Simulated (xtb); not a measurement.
# Geometry relaxation of C3H6NO (charge −1) (part 1 of 3)

- system: C3H6NO, charge −1, SMILES CC([O-])C=N
- method: GFN2-xTB (xtb 6.7.1)

The geometry comes from this level: GFN2-xTB.

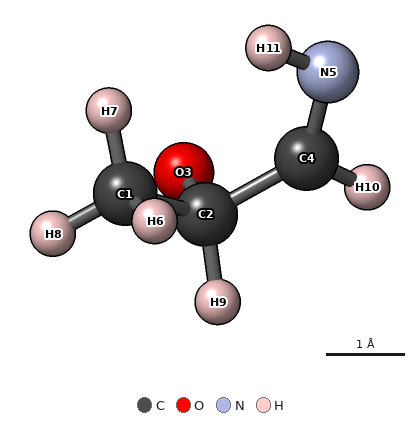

Figure 1. The structure as given in the input (ball-and-stick view, seen at a tilt; atoms are numbered from 1 in the order of the input). Bond lengths as drawn: C–C 1.49 to 1.55 Å, C–H 1.09 to 1.13 Å, C–N 1.28 Å, C–O 1.34 Å and H–N 1.02 Å.

### Input file (geom.xyz)
```
11

C     -1.03255000    -0.34802000     0.66484000
C      0.47566000    -0.00401000     0.57087000
O      1.31587000    -1.05182000     0.50690000
C      0.90705000     0.57394000    -0.73476000
N      0.42542000     0.42424000    -1.91412000
H     -1.64107000     0.55452000     0.56948000
H     -1.30133000    -1.05185000    -0.12164000
H     -1.23908000    -0.81941000     1.62515000
H      0.69329000     0.70781000     1.42760000
H      1.90532000     1.00977000    -0.70261000
H     -0.50857000     0.00483000    -1.89170000
```

### File .CHRG
```
-1
```

### File .UHF
```
0
```

Command:
```bash
xtb geom.xyz --gfn 2 --ohess vtight > out.txt 2> xtb.err
```

### What the program printed
```
* xtb version 6.7.1
   ID    Z sym.   atoms
    1    6 C      1, 2, 4
    2    8 O      3
    3    7 N      5
    4    1 H      6-11

           -------------------------------------------------
          |                Calculation Setup                |
           -------------------------------------------------

          program call               : xtb geom.xyz --gfn 2 --ohess vtight
          coordinate file            : geom.xyz
          omp threads                :                     1

           -------------------------------------------------
          |                 G F N 2 - x T B                 |
           -------------------------------------------------

      * Hamiltonian:
        H0-scaling (s, p, d)           1.850000    2.230000    2.230000
        zeta-weighting                 0.500000
      * Dispersion:
        s8                             2.700000
        a1                             0.520000
        a2                             5.000000
        s9                             5.000000
      * Repulsion:
        kExp                           1.500000    1.000000
        rExp                           1.000000
      * Coulomb:
        alpha                          2.000000
        third order                    shell-resolved
        anisotropic                    true
        a3                             3.000000
        a5                             4.000000
        cn-shift                       1.200000
        cn-exp                         4.000000
        max-rad                        5.000000

          ...................................................
          :                      SETUP                      :
          :.................................................:
          :  # basis functions                  26          :
          :  # atomic orbitals                  26          :
          :  # shells                           16          :
          :  # electrons                        30          :
          :  max. iterations                   250          :
          :  Hamiltonian                  GFN2-xTB          :
          :  restarted?                      false          :
          :  GBSA solvation                  false          :
          :  PC potential                    false          :
          :  electronic temp.          300.0000000     K    :
          :  accuracy                    1.0000000          :
          :  -> integral cutoff          0.2500000E+02      :
          :  -> integral neglect         0.1000000E-07      :
          :  -> SCF convergence          0.1000000E-05 Eh   :
          :  -> wf. convergence          0.1000000E-03 e    :
          :  Broyden damping             0.4000000          :
          :  net charge                         -1          :
          :  unpaired electrons                  0          :
          ...................................................

 iter      E             dE          RMSdq      gap      omega  full diag
   1    -16.6921384 -0.166921E+02  0.497E+00    4.30       0.0  T
   2    -16.7761358 -0.839974E-01  0.210E+00    3.03       1.0  T
   3    -16.7766383 -0.502485E-03  0.107E+00    2.99       1.0  T
   4    -16.7766566 -0.182557E-04  0.457E-01    3.02       1.0  T
   5    -16.7777376 -0.108097E-02  0.884E-02    2.99       1.0  T
   6    -16.7777352  0.235367E-05  0.387E-02    3.01       1.0  T
   7    -16.7777430 -0.780998E-05  0.109E-02    2.99       2.8  T
   8    -16.7777433 -0.332645E-06  0.415E-03    3.00       7.3  T
   9    -16.7777433 -0.661480E-08  0.103E-03    3.00      29.4  T
  10    -16.7777434 -0.394972E-08  0.483E-04    3.00      62.5  T
  11    -16.7777434 -0.177010E-08  0.105E-04    3.00     288.4  T

   *** convergence criteria satisfied after 11 iterations ***

         #    Occupation            Energy/Eh            Energy/eV
      -------------------------------------------------------------
         1        2.0000           -0.4417212             -12.0198
       ...           ...                  ...                  ...
         9        2.0000           -0.2888704              -7.8606
        10        2.0000           -0.2650592              -7.2126
        11        2.0000           -0.2604580              -7.0874
        12        2.0000           -0.2329108              -6.3378
        13        2.0000           -0.1897715              -5.1639
        14        2.0000           -0.1387500              -3.7756
        15        2.0000           -0.1267173              -3.4482 (HOMO)
        16                         -0.0165727              -0.4510 (LUMO)
        17                          0.2760060               7.5105
        18                          0.2779310               7.5629
        19                          0.2969262               8.0798
        20                          0.3026795               8.2363
       ...                                ...                  ...
        26                          0.7211004              19.6221
      -------------------------------------------------------------
                  HL-Gap            0.1101447 Eh            2.9972 eV
             Fermi-level           -0.0716450 Eh           -1.9496 eV

 SCC (total)                   0 d,  0 h,  0 min,  0.011 sec
 SCC setup                      ...        0 min,  0.000 sec (  1.416%)
 Dispersion                     ...        0 min,  0.000 sec (  0.859%)
 classical contributions        ...        0 min,  0.000 sec (  0.296%)
 integral evaluation            ...        0 min,  0.001 sec ( 12.384%)
 iterations                     ...        0 min,  0.006 sec ( 49.951%)
 molecular gradient             ...        0 min,  0.004 sec ( 33.098%)
 printout                       ...        0 min,  0.000 sec (  1.775%)

         :::::::::::::::::::::::::::::::::::::::::::::::::::::
         ::                     SUMMARY                     ::
         :::::::::::::::::::::::::::::::::::::::::::::::::::::
         :: total energy             -16.601903379929 Eh    ::
         :: gradient norm              0.000444747032 Eh/a0 ::
         :: HOMO-LUMO gap              2.997188556880 eV    ::
         ::.................................................::
         :: SCC energy               -16.777739953741 Eh    ::
         :: -> isotropic ES            0.190885789806 Eh    ::
         :: -> anisotropic ES          0.003631033881 Eh    ::
         :: -> anisotropic XC          0.005961109735 Eh    ::
         :: -> dispersion             -0.006638035665 Eh    ::
         :: repulsion energy           0.175836573812 Eh    ::
         :: add. restraining           0.000000000000 Eh    ::
         :: total charge              -1.000000000000 e     ::
         :::::::::::::::::::::::::::::::::::::::::::::::::::::

      -----------------------------------------------------------
     |                   =====================                   |
     |                        A N C O P T                        |
     |                   =====================                   |
     |               Approximate Normal Coordinate               |
     |                Rational Function Optimizer                |
      -----------------------------------------------------------
      -----------------------------------------------------------
     |                   =====================                   |
     |                        A N C O P T                        |
     |                   =====================                   |
     |               Approximate Normal Coordinate               |
     |                Rational Function Optimizer                |
      -----------------------------------------------------------

          ...................................................
          :                      SETUP                      :
          :.................................................:
          :   optimization level         verytight          :
          :   max. optcycles                   220          :
          :   ANC micro-cycles                  20          :
          :   degrees of freedom                27          :
          :.................................................:
          :   RF solver                   davidson          :
          :   write xtbopt.log                true          :
          :   linear?                        false          :
          :   energy convergence         0.1000000E-06 Eh   :
          :   grad. convergence          0.2000000E-03 Eh/α :
          :   maxmium RF displ.          1.0000000          :
          :   Hlow (freq-cutoff)         0.1000000E-01      :
          :   Hmax (freq-cutoff)         5.0000000          :
          :   S6 in model hess.         20.0000000          :
          ...................................................

generating ANC from exact Hessian ...
Using Lindh-Hessian (1995)
 Shifting diagonal of input Hessian by    3.3565602110640800E-003
 Lowest  eigenvalues of input Hessian
    0.000000    0.000000    0.000000    0.000000    0.000000    0.000000
    0.010000    0.013052    0.016128    0.037493    0.046020    0.050779
    0.053524    0.065025    0.075600    0.084021    0.093445    0.133231
 Highest eigenvalues
    1.087869    1.118441    1.144514    1.392380    1.576025    1.965267

........................................................................
.............................. CYCLE    1 ..............................
........................................................................

 iter      E             dE          RMSdq      gap      omega  full diag
   1    -16.7777434 -0.167777E+02  0.621E-05    3.00       0.0  T
   2    -16.7777434 -0.250786E-10  0.266E-05    3.00    1132.7  T
   3    -16.7777434 -0.722977E-11  0.893E-06    3.00    3378.0  T
     SCC iter.                  ...        0 min,  0.002 sec
     gradient                   ...        0 min,  0.004 sec
 * total energy  :   -16.6019034 Eh     change       -0.4376588E-10 Eh
   gradient norm :     0.0004434 Eh/α   predicted     0.0000000E+00 (-100.00%)
   displ. norm   :     0.0140338 α      lambda       -0.1768459E-05
   maximum displ.:     0.0106801 α      in ANC's #1, #3, #5, ...

........................................................................
.............................. CYCLE    2 ..............................
........................................................................

 iter      E             dE          RMSdq      gap      omega  full diag
   1    -16.7777015 -0.167777E+02  0.954E-03    2.99       0.0  T
   2    -16.7777016 -0.264441E-07  0.581E-03    3.00       5.2  T
   3    -16.7777015  0.323449E-07  0.243E-03    2.99      12.4  T
   4    -16.7777016 -0.438119E-07  0.199E-04    3.00     151.4  T
   5    -16.7777016 -0.145828E-09  0.938E-05    3.00     321.4  T
     SCC iter.                  ...        0 min,  0.003 sec
     gradient                   ...        0 min,  0.004 sec
 * total energy  :   -16.6019052 Eh     change       -0.1770633E-05 Eh
   gradient norm :     0.0002396 Eh/α   predicted    -0.8855279E-06 ( -49.99%)
   displ. norm   :     0.0256143 α      lambda       -0.1865858E-05
   maximum displ.:     0.0184141 α      in ANC's #3, #1, #2, ...

........................................................................
.............................. CYCLE    3 ..............................
........................................................................

 iter      E             dE          RMSdq      gap      omega  full diag
   1    -16.7776534 -0.167777E+02  0.105E-02    2.99       0.0  T
   2    -16.7776535 -0.659421E-07  0.613E-03    2.99       4.9  T
   3    -16.7776535  0.147236E-07  0.298E-03    2.99      10.1  T
   4    -16.7776535 -0.368719E-07  0.399E-04    2.99      75.6  T
   5    -16.7776535 -0.771827E-09  0.176E-04    2.99     171.6  T
     SCC iter.                  ...        0 min,  0.003 sec
     gradient                   ...        0 min,  0.004 sec
 * total energy  :   -16.6019073 Eh     change       -0.2175982E-05 Eh
   gradient norm :     0.0004078 Eh/α   predicted    -0.9313720E-06 ( -57.20%)
   displ. norm   :     0.0390915 α      lambda       -0.2156117E-05
   maximum displ.:     0.0283284 α      in ANC's #3, #1, #2, ...

........................................................................
.............................. CYCLE    4 ..............................
........................................................................

 iter      E             dE          RMSdq      gap      omega  full diag
   1    -16.7776448 -0.167776E+02  0.164E-02    2.99       0.0  T
   2    -16.7776450 -0.248615E-06  0.965E-03    2.98       3.1  T
   3    -16.7776450 -0.353376E-08  0.499E-03    2.99       6.0  T
   4    -16.7776451 -0.783270E-07  0.668E-04    2.99      45.1  T
   5    -16.7776451 -0.215438E-08  0.310E-04    2.99      97.2  T
     SCC iter.                  ...        0 min,  0.003 sec
     gradient                   ...        0 min,  0.004 sec
 * total energy  :   -16.6019094 Eh     change       -0.2062720E-05 Eh
   gradient norm :     0.0003004 Eh/α   predicted    -0.1080401E-05 ( -47.62%)
   displ. norm   :     0.0183370 α      lambda       -0.5586461E-06
   maximum displ.:     0.0132925 α      in ANC's #1, #3, #2, ...
```

The xtb run behind this (11 atoms in its input) took 0.71 s on one thread of Intel Xeon Platinum 8175M (Skylake/Cascade Lake). The host was shared, so the time is rough.
